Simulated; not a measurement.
# Free surface of liquid tetrahydrofuran at 340 K: density of states

Free surface of liquid tetrahydrofuran at 340 K. The cell, 104 atoms, is a snapshot of molecular dynamics with a classical force field. A PBE calculation by the program (a plane-wave cutoff of 420 eV and the Γ point alone). The curves show what each element contributes.

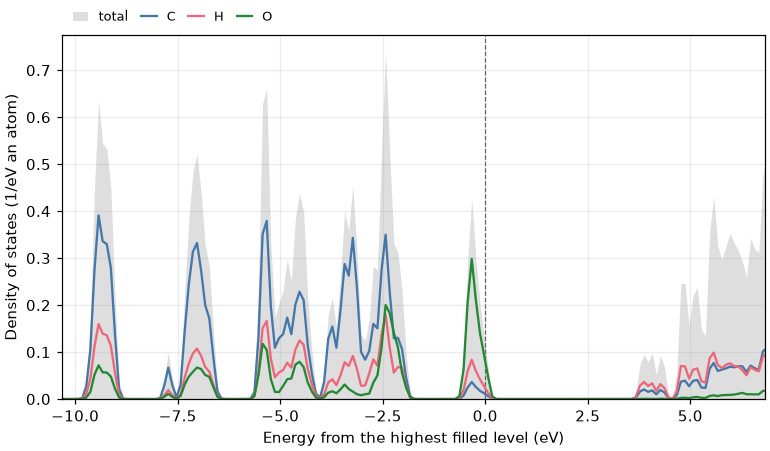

Filled and empty levels are 3.8 eV apart. Only the Γ point was run; other k-points may narrow this a little. The uppermost 1.5 eV of filled states are mostly O p (about 70 %), then H s (20 %). In the first eV above the gap, H s has the largest share (about 35 %). The coloured curves come from projections on atomic orbitals, which miss part of the empty states. PBE as a rule gives too small a gap. Another cell of the same composition would give somewhat different levels, above all at the edges of the gap, where single levels can stand apart from the rest.

Measured cost: 15 s on 4 threads of Arm Neoverse V2, shared host (SCF and DOS, PBE+D4, H8C4O, 104 atoms, k-mesh 1×1×1, cutoff 420 eV).
